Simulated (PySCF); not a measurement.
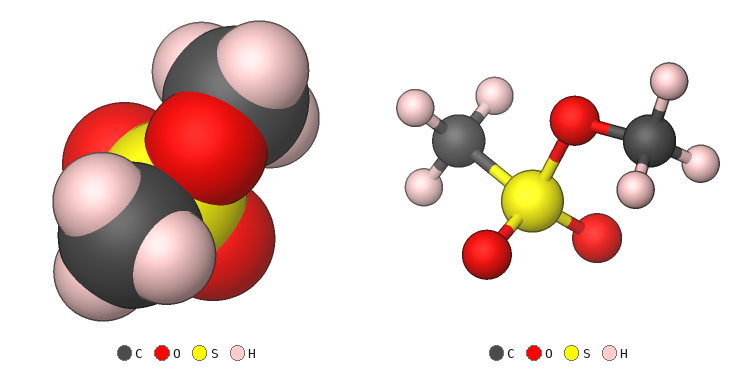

Source: calculation with PySCF.

The same structure drawn twice, from different directions.

**Count the atoms of each element.**

C₂H₆O₃S, 12 atoms: 2 carbon, 6 hydrogen, 3 oxygen and 1 sulfur.

**Describe its rings.**

It has no ring.

Run time: the PBE0-D3(BJ)/def2-SVP geometry optimisation behind this (12 atoms in its input) took 55 s on one thread of Arm Neoverse V1, with a peak memory of 0.5 GiB. The host was shared with other jobs, which can slow a run.
